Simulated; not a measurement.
# AlGa2P3: geometry relaxation (part 1 of 2)

The run: geometry relaxation of AlGa2P3 (Cmmm, 6 atoms in the cell). Method and program: DFT, r2SCAN+rVV10, plane waves, PAW, no spin polarisation.

The structure was built on a prototype by a generator; it need not be a known phase. The geometry comes from this level: PBEsol. Figures and captions count atoms from 1; the log counts them from 0 in places.

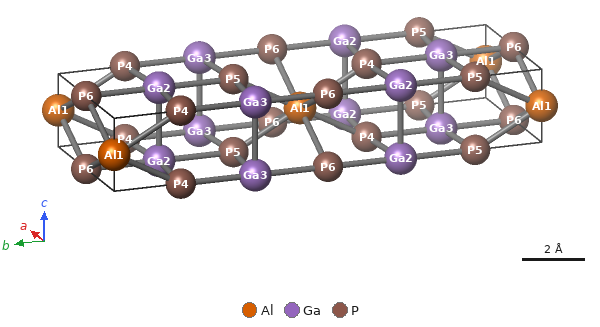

**Figure 1.** The starting structure (ball-and-stick view of the cell 2 times as large as that of the calculation, set on its symmetry axes, seen at an oblique angle; atoms are numbered from 1 in the order of the input). An atom can appear more than once, as a periodic image.

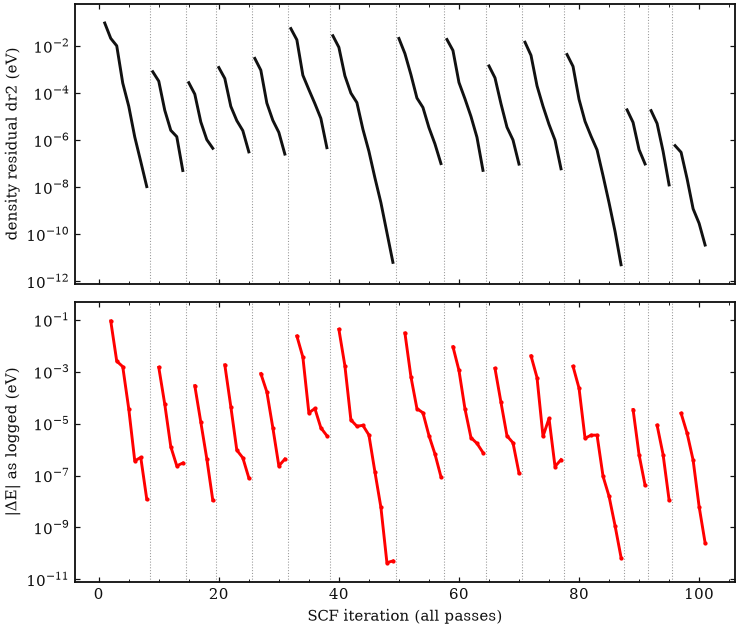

**Figure 2.** Convergence of the self-consistent field: density residual dr2 and size of the energy change against the SCF iteration. The dotted lines part the SCF passes of the relaxation: geometry steps, rejected trials and re-solves on a re-selected basis. The 15 passes take 4 to 11 iterations each, 101 in all.

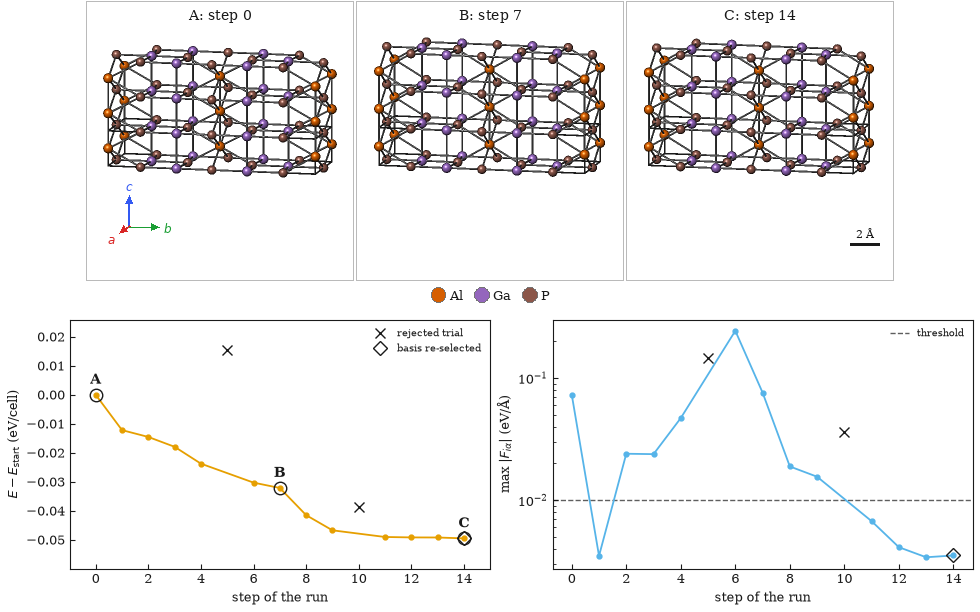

**Figure 3.** Frames of the relaxation (ball-and-stick view of the cell 2 times as large as that of the calculation, set on its symmetry axes, repeated 1 × 1 × 3, seen slightly off an axis) above the curves, on which the letters mark them (the first geometry is step 0 here and step 1 in the log).

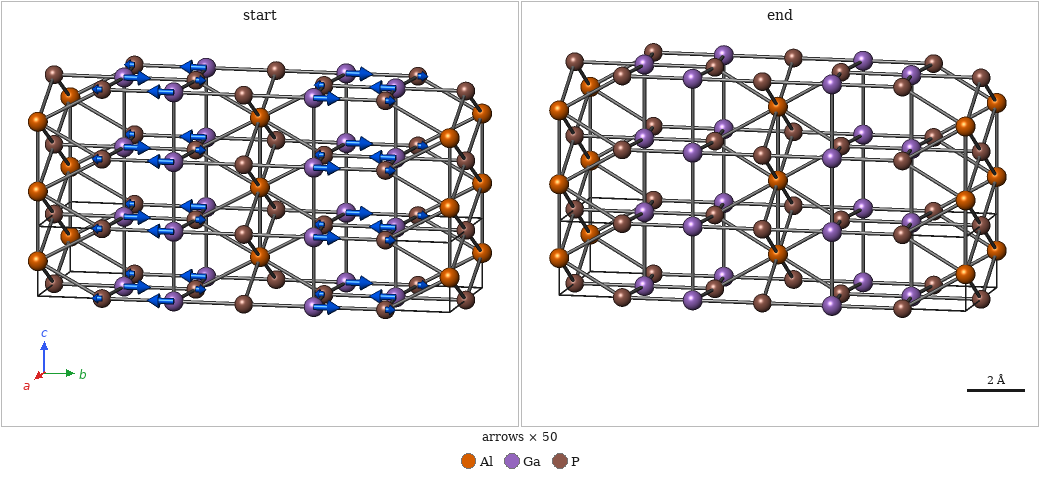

**Figure 4.** Before (left) and after (right) the relaxation, at one scale (ball-and-stick view of the cell 2 times as large as that of the calculation, set on its symmetry axes, repeated 1 × 1 × 3, seen slightly off an axis). The blue arrows give the displacements (without the part carried along by the change of the cell), magnified 50 times. The largest moves relative to the cell, 0.020 Å, are those of Ga2 and Ga3. By element the largest moves are Ga 0.020 Å, P 0.008 Å. Al stays in place. The volume changes by +0.2 %, with a 5.155 → 4.941 Å (−4.1 %), b 14.971 → 14.774 Å (−1.3 %), c 2.507 → 2.656 Å (+6.0 %). Among the contacts that change: Ga2–Ga2 2.507 → 2.656 Å, Al1–Al1 2.507 → 2.656 Å, Ga2–P4 2.586 → 2.482 Å, Al1–P6 2.866 → 2.805 Å. Among the angles that change: Al1–P6–Al1 128.1° → 123.5°, Al1–P6–Al1 51.9° → 56.5°, Al1–P4–Al1 56.5° → 60.2°. The space group stays Cmmm (No. 65). The energy falls by 49.2 meV per cell of the calculation in 13 geometry steps. Largest force component: 0.073 eV/Å at the start, 0.0035 eV/Å at the end. The pressure goes from 1.00 to −0.02 GPa. The line search rejected the trial steps at points 5, 10 (counted from 0) and went back. A last SCF at the same geometry on a re-selected plane-wave basis shifts the energy by −0.3 meV per cell of the calculation. (Atoms are counted from 1 in the order of the input.)

The input that produced these results follows, with the program's output.

The input
```yaml
crystal:
  lattice:
    - [2.577323612, -7.485520628, 0.0]
    - [2.577323612, 7.485520628, 0.0]
    - [0.0, 0.0, 2.5069455813]
  atoms:
    - { symbol: Al, position: [0.0, 0.0, 0.5] }
    - { symbol: Ga, position: [0.6700824713, 0.3299175287, 0.0] }
    - { symbol: Ga, position: [0.3299175287, 0.6700824713, 0.0] }
    - { symbol: P, position: [0.1557511632, 0.8442488368, 0.0] }
    - { symbol: P, position: [0.8442488368, 0.1557511632, 0.0] }
    - { symbol: P, position: [0.5, 0.5, 0.0] }
kpoints:
  mp_grid: { grid: [6, 6, 10] }
hamiltonian:
  xc: r2scan
  dispersion: rvv10
scf:
  occupations: { method: fermi_dirac, width: 0.03 }
relax:
  f_tol: 0.01
  cell: {}
  max_steps: 120
```

Launch command:
```bash
dft run input.yaml --threads 2 --pin off --max-ram 2211MiB --backend cpu --events-out ev --progress --plain --runs-dir out
```

Output
```
Engine: dft, x86_64-unknown-linux-gnu
Pseudopotentials: kind: paw
Pseudopotential: Al, paw, valence charge 3, recommended cutoff 500 eV (meta_gga), Al.paw
Pseudopotential: Ga, paw, valence charge 13, recommended cutoff 500 eV (meta_gga), Ga.paw
Pseudopotential: P, paw, valence charge 5, recommended cutoff 500 eV (meta_gga), P.paw
Functional definition: r2SCAN+rVV10
  parameter k0 = 0.174
  parameter k1 = 0.065
  parameter a1 = 4.9479
  exchange = r2scan_x(k0 = k0, k1 = k1, a1 = a1)
  correlation = r2scan_c + rvv10(11.95, 0.0093)
Crystal: 6 atoms, lattice volume = 96.731 Å³
Basis set: ecut = 500 eV, 2467 PW (Γ), exchange–correlation on 288×288×96 points (64 copies of the dense FFT grid, shifted against one another)
Bands: 28, of which v1, the nominal top of the filled ones, is band 22 counted from 1 (21 counted from 0)
Symmetry: 8 space group operations
Space group: Cmmm (ITA 65), of the structure as read, at distance tolerance 4.6e-5 Å
k-points: 78 of 360
Non-local potential: Al, projectors of the file, l = 0: 2, l = 1: 2, l = 2: 1
Non-local potential: Ga, projectors of the file, l = 0: 2, l = 1: 2, l = 2: 3, l = 3: 1
Non-local potential: P, projectors of the file, l = 0: 2, l = 1: 2, l = 2: 2
PAW form: soft (Blöchl's): semilocal exchange-correlation on the pseudo side does not see the compensation charge
rVV10 density: all electrons in the spheres
PAW frozen core: Al, regenerated for the run's functional (the file was generated under x = pbe(κ = 0.804, μ = 0.2195149727645171), c = pbe(β = 0.06672455060314922))
PAW frozen core: Ga, regenerated for the run's functional (the file was generated under x = pbe(κ = 0.804, μ = 0.2195149727645171), c = pbe(β = 0.06672455060314922))
PAW frozen core: P, regenerated for the run's functional (the file was generated under x = pbe(κ = 0.804, μ = 0.2195149727645171), c = pbe(β = 0.06672455060314922))
PAW one-centre angular grid: Al, 302 points (default); XC on 160 Gauss nodes
PAW one-centre angular grid: Ga, 590 points (default); XC on 160 Gauss nodes
PAW one-centre angular grid: P, 302 points (default); XC on 160 Gauss nodes
Initial density: superposition of atomic densities (neutral atoms: chi_scale 0, normalization atom), corrected by the library's trained network
Initial wavefunctions: pseudopotential atomic-orbital guess
Functional: x = r2scan, c = r2scan + rvv10(b = 11.95, C = 0.0093); τ floored in thin density (d = 2e-4 eV/Å³)
SCF iter   1: F=—  HF=-10393.331361 eV  |F-HF|=—  |Δ(HF+E_count)|=         —  Δρ=7.35e-3  dr2=9.41e-2  dr2_τ=1.63e-2  ethr=1.77e-3  ⟨swp⟩=8.7  Hψ=11635  notcnv=0  defer=2
preconditioner: auto → Kerker (q_TF=auto, 2.393 Å⁻¹)  [metal: Δε(μ)=0.002 eV  Ē_g=13.277 eV  σ=0.030 eV  W_gap=0.02  n_scr=12 (ndim 8)  ℏωp=25.0 eV  f_vac=0.000  D(μ)=2.67/eV (n_scr^D=12)]
SCF iter   2: F=—  HF=-10393.422227 eV  |F-HF|=—  |Δ(HF+E_count)|=   9.09e-2  Δρ=3.09e-3  dr2=2.10e-2  dr2_τ=2.67e-4  ethr=2.14e-4  ⟨swp⟩=2.6  Hψ=5001  notcnv=0  defer=79
SCF iter   3: F=—  HF=-10393.419680 eV  |F-HF|=—  |Δ(HF+E_count)|=   2.55e-3  Δρ=2.20e-3  dr2=1.01e-2  dr2_τ=7.13e-5  ethr=4.77e-5  ⟨swp⟩=2.4  Hψ=3867  notcnv=0  defer=79
SCF iter   4: F=—  HF=-10393.418112 eV  |F-HF|=—  |Δ(HF+E_count)|=   1.57e-3  Δρ=3.84e-4  dr2=2.64e-4  dr2_τ=1.13e-5  ethr=2.29e-5  ⟨swp⟩=2.1  Hψ=3003  notcnv=0  defer=79
SCF iter   5: F=—  HF=-10393.418149 eV  |F-HF|=—  |Δ(HF+E_count)|=   3.72e-5  Δρ=1.62e-4  dr2=2.74e-5  dr2_τ=9.53e-7  ethr=6.01e-7  ⟨swp⟩=2.4  Hψ=3224  notcnv=0  defer=79
SCF iter   6: F=—  HF=-10393.418149 eV  |F-HF|=—  |Δ(HF+E_count)|=   3.67e-7  Δρ=3.05e-5  dr2=1.36e-6  dr2_τ=5.32e-8  ethr=6.23e-8  ⟨swp⟩=2.0  Hψ=2825  notcnv=0  defer=79
SCF iter   7: F=—  HF=-10393.418150 eV  |F-HF|=—  |Δ(HF+E_count)|=   4.98e-7  Δρ=9.27e-6  dr2=1.22e-7  dr2_τ=1.68e-9  ethr=3.10e-9  ⟨swp⟩=2.0  Hψ=3814  notcnv=0  defer=79
SCF iter   8: F=-10393.418150 eV  HF=-10393.418150 eV  |F-HF|=6.17e-9  |Δ(HF+E_count)|=   1.23e-8  Δρ=2.02e-6  dr2=1.05e-8  dr2_τ=5.26e-11  ethr=2.27e-10  ⟨swp⟩=4.5  Hψ=7170  notcnv=0
SCF 1 converged in 8 iterations: F = -10393.418150 eV  dr2 = 1.05e-8
  greatest PAW one-centre occupation: 0.994 electrons in one spin orbital (limit 2), on the Ga atom at site 2 (counted from 0), in its partial waves of l = 2
relax step   1: F+E_penalty+E_count = -10393.41814961 eV  Δ(F+E_penalty+E_count) = +0.000e0 eV  max|allowed force component| = 7.310e-2 eV/Å  Δτ_max = 0.0000 Å  P = +0.997 GPa  Ω = 96.731 Å³  (8 SCF iters, dr2 threshold 1.00e-7 eV, accepted)
Crystal: 6 atoms, lattice volume = 97.346 Å³
Basis set: ecut = 500 eV, 2483 PW (Γ), exchange–correlation on 288×288×96 points (64 copies of the dense FFT grid, shifted against one another)
rVV10 density: all electrons in the spheres
Initial density: handed on by an earlier stage of this run
Initial wavefunctions: those handed on with the density
iter 1 solved again at ethr=1.82e-6 eV; its pass at ethr=3.10e-3 eV (dr2=8.03e-4 eV) is discarded
SCF iter   1: F=—  HF=-10393.428911 eV  |F-HF|=—  |Δ(HF+E_count)|=         —  Δρ=9.14e-4  dr2=8.00e-4  dr2_τ=6.33e-4  ethr=1.82e-6  ⟨swp⟩=2.3  Hψ=13433  notcnv=0
preconditioner: auto → Kerker (q_TF=auto, 2.390 Å⁻¹)  [metal: Δε(μ)=0.020 eV  Ē_g=13.062 eV  σ=0.030 eV  W_gap=0.16  n_scr=12 (ndim 8)  ℏωp=25.0 eV  f_vac=0.000  D(μ)=2.92/eV (n_scr^D=12)]
SCF iter   2: F=—  HF=-10393.430395 eV  |F-HF|=—  |Δ(HF+E_count)|=   1.48e-3  Δρ=5.69e-4  dr2=3.18e-4  dr2_τ=1.60e-6  ethr=1.82e-6  ⟨swp⟩=2.1  Hψ=3170  notcnv=0
SCF iter   3: F=—  HF=-10393.430339 eV  |F-HF|=—  |Δ(HF+E_count)|=   5.58e-5  Δρ=1.17e-4  dr2=1.84e-5  dr2_τ=9.51e-7  ethr=7.23e-7  ⟨swp⟩=2.4  Hψ=3050  notcnv=0
SCF iter   4: F=—  HF=-10393.430338 eV  |F-HF|=—  |Δ(HF+E_count)|=   1.30e-6  Δρ=5.26e-5  dr2=2.59e-6  dr2_τ=6.82e-8  ethr=4.19e-8  ⟨swp⟩=2.0  Hψ=3848  notcnv=0
SCF iter   5: F=—  HF=-10393.430337 eV  |F-HF|=—  |Δ(HF+E_count)|=   2.36e-7  Δρ=3.30e-5  dr2=1.39e-6  dr2_τ=1.78e-8  ethr=1.36e-9  ⟨swp⟩=4.8  Hψ=7884  notcnv=0
SCF iter   6: F=-10393.430338 eV  HF=-10393.430338 eV  |F-HF|=2.07e-8  |Δ(HF+E_count)|=   3.02e-7  Δρ=6.30e-6  dr2=5.07e-8  dr2_τ=6.79e-10  ethr=1.36e-9  ⟨swp⟩=2.9  Hψ=8578  notcnv=0
SCF 2 converged in 6 iterations: F = -10393.430338 eV  dr2 = 5.07e-8
[... from here on the iterations of each SCF are left out, up to the last one ...]
relax step   2: F+E_penalty+E_count = -10393.43033778 eV  Δ(F+E_penalty+E_count) = -1.219e-2 eV  max|allowed force component| = 3.509e-3 eV/Å  Δτ_max = 0.0110 Å  P = +0.180 GPa  Ω = 97.346 Å³  energy of the carried Pulay correction = -1.360e-4 eV  (6 SCF iters, dr2 threshold 6.00e-7 eV, accepted)
Crystal: 6 atoms, lattice volume = 97.408 Å³
Basis set: ecut = 500 eV, 2475 PW (Γ), exchange–correlation on 288×288×96 points (64 copies of the dense FFT grid, shifted against one another)
rVV10 density: all electrons in the spheres
preconditioner: auto → Kerker (q_TF=auto, 2.390 Å⁻¹)  [metal: Δε(μ)=0.027 eV  Ē_g=13.052 eV  σ=0.030 eV  W_gap=0.22  n_scr=12 (ndim 8)  ℏωp=25.0 eV  f_vac=0.000  D(μ)=2.79/eV (n_scr^D=12)]
SCF 3 converged in 5 iterations: F = -10393.432696 eV  dr2 = 4.46e-7
relax step   3: F+E_penalty+E_count = -10393.43269606 eV  Δ(F+E_penalty+E_count) = -2.358e-3 eV  max|allowed force component| = 2.403e-2 eV/Å  Δτ_max = 0.0026 Å  P = -0.035 GPa  Ω = 97.408 Å³  energy of the carried Pulay correction = -1.497e-4 eV  (5 SCF iters, dr2 threshold 6.00e-7 eV, accepted)
Crystal: 6 atoms, lattice volume = 96.941 Å³
Basis set: ecut = 500 eV, 2447 PW (Γ), exchange–correlation on 288×288×96 points (64 copies of the dense FFT grid, shifted against one another)
rVV10 density: all electrons in the spheres
preconditioner: auto → Kerker (q_TF=auto, 2.392 Å⁻¹)  [metal: Δε(μ)=0.012 eV  Ē_g=13.065 eV  σ=0.030 eV  W_gap=0.10  n_scr=12 (ndim 8)  ℏωp=25.0 eV  f_vac=0.000  D(μ)=2.59/eV (n_scr^D=12)]
SCF 4 converged in 6 iterations: F = -10393.436089 eV  dr2 = 3.14e-7
relax step   4: F+E_penalty+E_count = -10393.43608936 eV  Δ(F+E_penalty+E_count) = -3.393e-3 eV  max|allowed force component| = 2.384e-2 eV/Å  Δτ_max = 0.0060 Å  P = +0.214 GPa  Ω = 96.941 Å³  energy of the carried Pulay correction = -4.660e-5 eV  (6 SCF iters, dr2 threshold 5.03e-7 eV, accepted)
Crystal: 6 atoms, lattice volume = 96.823 Å³
Basis set: ecut = 500 eV, 2443 PW (Γ), exchange–correlation on 288×288×96 points (64 copies of the dense FFT grid, shifted against one another)
rVV10 density: all electrons in the spheres
preconditioner: auto → Kerker (q_TF=auto, 2.392 Å⁻¹)  [metal: Δε(μ)=0.062 eV  Ē_g=13.068 eV  σ=0.030 eV  W_gap=0.45  n_scr=12 (ndim 8)  ℏωp=25.0 eV  f_vac=0.000  D(μ)=2.10/eV (n_scr^D=12)]
SCF 5 converged in 6 iterations: F = -10393.441899 eV  dr2 = 2.53e-7
relax step   5: F+E_penalty+E_count = -10393.44189898 eV  Δ(F+E_penalty+E_count) = -5.810e-3 eV  max|allowed force component| = 4.707e-2 eV/Å  Δτ_max = 0.0030 Å  P = +0.243 GPa  Ω = 96.823 Å³  energy of the carried Pulay correction = -2.044e-5 eV  (6 SCF iters, dr2 threshold 6.00e-7 eV, accepted)
Crystal: 6 atoms, lattice volume = 95.753 Å³
Basis set: ecut = 500 eV, 2399 PW (Γ), exchange–correlation on 288×288×96 points (64 copies of the dense FFT grid, shifted against one another)
rVV10 density: all electrons in the spheres
preconditioner: auto → Kerker (q_TF=auto, 2.397 Å⁻¹)  [metal: Δε(μ)=0.021 eV  Ē_g=13.075 eV  σ=0.030 eV  W_gap=0.17  n_scr=14 (ndim 8)  ℏωp=25.2 eV  f_vac=0.000  D(μ)=1.50/eV (n_scr^D=6)]
SCF 6 converged in 7 iterations: F = -10393.402623 eV  dr2 = 4.73e-7
relax step   6: F+E_penalty+E_count = -10393.40262250 eV  Δ(F+E_penalty+E_count) = +3.928e-2 eV  max|allowed force component| = 1.459e-1 eV/Å  Δτ_max = 0.0034 Å  P = +1.618 GPa  Ω = 95.753 Å³  energy of the carried Pulay correction = +2.182e-4 eV  (7 SCF iters, dr2 threshold 6.00e-7 eV, rejected (line search))
Crystal: 6 atoms, lattice volume = 96.581 Å³
rVV10 density: all electrons in the spheres
preconditioner: auto → Kerker (q_TF=auto, 2.393 Å⁻¹)  [metal: Δε(μ)=0.014 eV  Ē_g=13.097 eV  σ=0.030 eV  W_gap=0.12  n_scr=14 (ndim 8)  ℏωp=25.1 eV  f_vac=0.000  D(μ)=2.24/eV (n_scr^D=12)]
SCF 7 converged in 11 iterations: F = -10393.448431 eV  dr2 = 6.34e-12
relax step   7: F+E_penalty+E_count = -10393.44843109 eV  Δ(F+E_penalty+E_count) = -6.532e-3 eV  max|allowed force component| = 2.432e-1 eV/Å  Δτ_max = 0.0384 Å  P = +0.355 GPa  Ω = 96.581 Å³  energy of the carried Pulay correction = +3.331e-5 eV  (11 SCF iters, accepted)
Crystal: 6 atoms, lattice volume = 97.448 Å³
rVV10 density: all electrons in the spheres
preconditioner: auto → Kerker (q_TF=auto, 2.390 Å⁻¹)  [metal: Δε(μ)=0.037 eV  Ē_g=13.012 eV  σ=0.030 eV  W_gap=0.30  n_scr=14 (ndim 8)  ℏωp=25.0 eV  f_vac=0.000  D(μ)=1.73/eV (n_scr^D=8)]
SCF 8 converged in 8 iterations: F = -10393.450283 eV  dr2 = 9.99e-8
relax step   8: F+E_penalty+E_count = -10393.45028321 eV  Δ(F+E_penalty+E_count) = -1.852e-3 eV  max|allowed force component| = 7.597e-2 eV/Å  Δτ_max = 0.0297 Å  P = -0.337 GPa  Ω = 97.448 Å³  energy of the carried Pulay correction = -1.585e-4 eV  (8 SCF iters, dr2 threshold 6.00e-7 eV, accepted)
Crystal: 6 atoms, lattice volume = 96.150 Å³
Basis set: ecut = 500 eV, 2411 PW (Γ), exchange–correlation on 288×288×96 points (64 copies of the dense FFT grid, shifted against one another)
rVV10 density: all electrons in the spheres
preconditioner: auto → Kerker (q_TF=auto, 2.395 Å⁻¹)  [metal: Δε(μ)=0.008 eV  Ē_g=13.111 eV  σ=0.030 eV  W_gap=0.06  n_scr=12 (ndim 8)  ℏωp=25.1 eV  f_vac=0.000  D(μ)=1.97/eV (n_scr^D=12)]
SCF 9 converged in 7 iterations: F = -10393.459643 eV  dr2 = 5.14e-8
relax step   9: F+E_penalty+E_count = -10393.45964279 eV  Δ(F+E_penalty+E_count) = -9.360e-3 eV  max|allowed force component| = 1.891e-2 eV/Å  Δτ_max = 0.0032 Å  P = +0.817 GPa  Ω = 96.150 Å³  energy of the carried Pulay correction = +1.294e-4 eV  (7 SCF iters, dr2 threshold 6.00e-7 eV, accepted)
```

Time and hardware: the r2SCAN+rVV10 relaxation behind this (6 atoms in its input) needed 3.5 min on 2 threads of Intel Xeon 6975P-C (Granite Rapids), with a peak memory of 1.2 GiB. The host was shared with other jobs. The program was a development build.
